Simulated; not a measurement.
# States across Os/BeO/Rh

The density of states of Os/BeO/Rh, layer by layer along the current (PBE). Dotted lines bound the barrier, the dashed one is the Fermi level; the scale's end colour stands for higher values too. The parts are Os hcp (0001), BeO wurtzite (0001) and Rh fcc (111). To fit on one net, parts of the stack are strained in the plane by up to 1.5 %. Spin–orbit coupling is left out. The stack stands between vacuum, so its outermost layers are free surfaces.

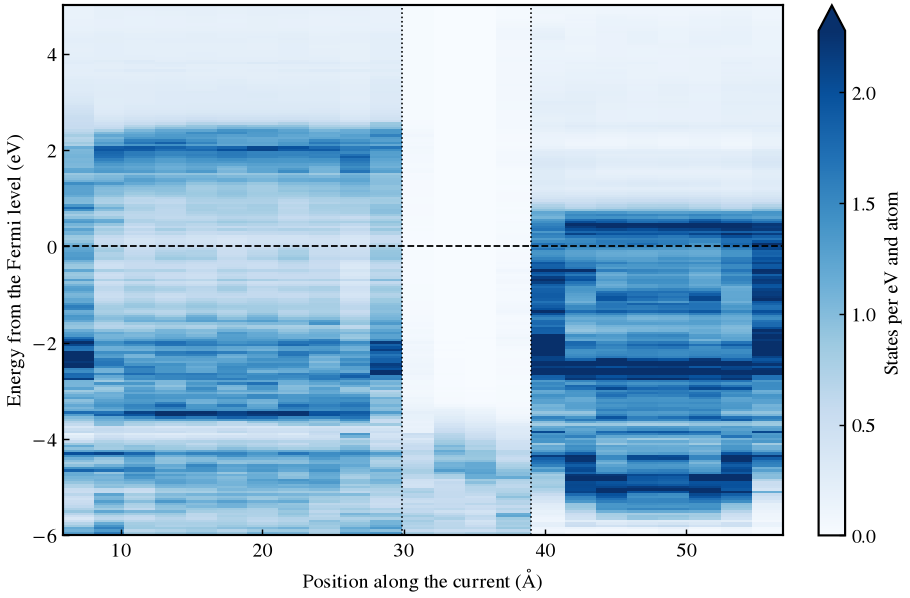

Within 0.15 eV of the Fermi level the layers inside the left electrode have 0.45 to 0.69 states per eV and atom and those inside the right one about 1.5; the barrier's first layer has 0.018 (Be/O), its last one 0.031 (Be/O), and those between them 0.00063 to 0.0011. States of a metal reach a little way into an insulator beside it; here few of them are left in the middle.

Unless a measurement is named, the values are calculated.

Measured cost: 2.4 min on 4 threads of Arm Neoverse V2, shared host (SCF, transmission and DOS, PBE, Be4Os11Rh8O4, 27 atoms, k-mesh 12×12×1, cutoff 420 eV).
